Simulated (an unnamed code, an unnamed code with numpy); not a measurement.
# SiGe ([001] superlattice of 3 + 3 atomic layers, cell built by hand): Seebeck coefficient, 300 K against p-type doping, fitted and tested on a withheld row

The structure was built from a prototype and need not be the compound's stable phase.

System: SiGe ([001] superlattice of 3 + 3 atomic layers, cell built by hand), 3 Si and 3 Ge in the cell, space group I-4m2. Cell as run: a = 8.775, b = 8.775, c = 8.775 Å, angles 154.2, 154.2, 36.9°, 6 atoms. From the study “Carriers in SiGe ([001] superlattice of 3 + 3 atomic layers, cell built by hand)”.

Method: DFT r2SCAN, scalar-relativistic, plane waves, PAW; PAW set soft_1 (unnamed code). Settings shared by all rows: cutoff 500 eV. At 300 K and 1e18 cm⁻³ the electrons give a Lorenz number of 2.28e-8 V²/K², against 1.86e-8 for one parabolic band: non-parabolic or further bands raise it, and so does an edge that the interpolation resolves poorly, so the value is rough. Semilocal functionals usually give gaps that are too small, and light masses that are too light along with them. Spin–orbit coupling is left out, which can shift and split bands of the heavier elements. The cell was built by hand with ideal stacking and relaxed free-standing, without a substrate.

Boltzmann transport in rigid bands with a constant relaxation time, without phonon drag. Mean of the diagonal.

The table, with one value held back:

| p-type doping (cm⁻³) | Seebeck coefficient, 300 K (μV/K) |
| --- | --- |
| 1.000e17 | 650.6 |
| 1.000e18 | ? |
| 3.000e18 | 358.5 |
| 1.000e19 | 257.5 |
| 3.000e19 | 172.6 |
| 1.000e20 | 107.8 |
| 3.000e20 | 77.5 |
| 1.000e21 | 30.9 |

Choose a law, fit it, and give the withheld Seebeck coefficient, 300 K (p-type doping = 1.000e18 cm⁻³).

**Law.** For a non-degenerate semiconductor the Seebeck coefficient moves by (k/e) ln 10 = 198 μV/K for each decade of carriers, a straight line in log10 n. Only rows with |S| over 200 μV/K (a picked bound, near the onset of degeneracy) and past any maximum of |S| are used. In symbols, S = c0 + c1 log10 n, with Seebeck coefficient, 300 K in μV/K.

**Fit.** Least squares on 3 rows: the means are 18.159 for log10 n and 422.2 for the value; the sums about the means are Sxx = 2.15169 and Sxy = -423.485. So c1 = Sxy/Sxx = -196.815 and c0 = 422.2 − c1 × 18.159 = 3996.17.

| p-type doping (cm⁻³) | log10 n | computed | fit | computed − fit |
| --- | --- | --- | --- | --- |
| 1.000e17 | 17 | 650.6 | 650.32 | 0.28 |
| 3.000e18 | 18.477 | 358.5 | 359.62 | -1.12 |
| 1.000e19 | 19 | 257.5 | 256.68 | 0.82 |

The slope is -197 μV/K a decade, 99 % of the non-degenerate 198.

**Prediction.** At p-type doping = 1.000e18 cm⁻³, log10 n = 18, so the law predicts 453.50 μV/K. The computed value is 452.5 μV/K, 1.00 below the prediction (0.2 % of it). The row lies between fitted rows, so this is an interpolation.

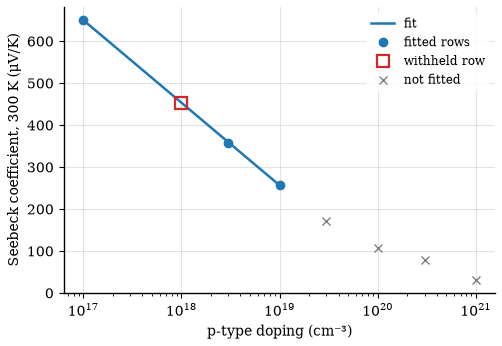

The rows, the fitted law and the withheld row.

Wall times in the study that this comes from, which may hold more runs than are used here (unnamed code, r2SCAN, SiGe, 6 atoms, cutoff 500 eV), all on 4 threads of Intel Xeon at 2.50GHz (Skylake/Cascade Lake), shared host:

| run | k-mesh | dense mesh | runs | wall time |
| --- | --- | --- | --- | --- |
| SCF | 6×6×6 | – | 1 | 19 s |
| cell relaxation | 8×8×8 | – | 2 | 1.8 to 2.4 min each |
| SCF, dense-mesh levels and bands, from a saved state | 8×8×8 | 12×12×12 | 1 | 73 s |
| SCF and states at listed k-points, from a saved state | 8×8×8 | – | 3 | 38 to 100 s each |

Each time is that of one step. Some steps read the files of earlier runs, which need not all be listed here.

[Hosts, paths, dates, database ids (printed as entryN), source tags and the programs' standing remarks are cut or masked in the printed files.]
